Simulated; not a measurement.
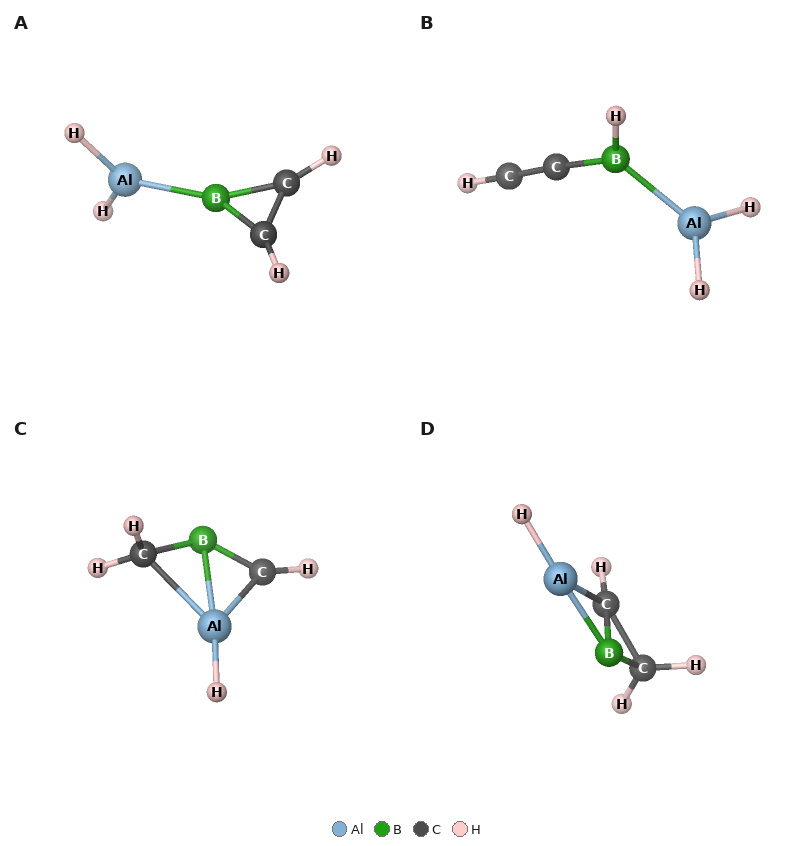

4 stationary structures of one formula. Geometries: PBE-D4/def2-SVP. Electronic energies: PBE-D4/def2-SVP, without zero-point energy. No frequency run is at hand to confirm each as a minimum. Each is one conformer, not always the lowest.

> Which is lowest in energy, and by how much?

C is lowest (Cs); A lies 87.4 kJ/mol above it, D lies 147.6 kJ/mol above it (Cs), B lies 169.0 kJ/mol above it (Cs).

Run times: 4 timed runs behind this (inputs of 8 atoms) took 19 to 31 s of wall time each, on 2 threads of Arm Neoverse V2. The hosts were shared with other jobs. The program was a development build.
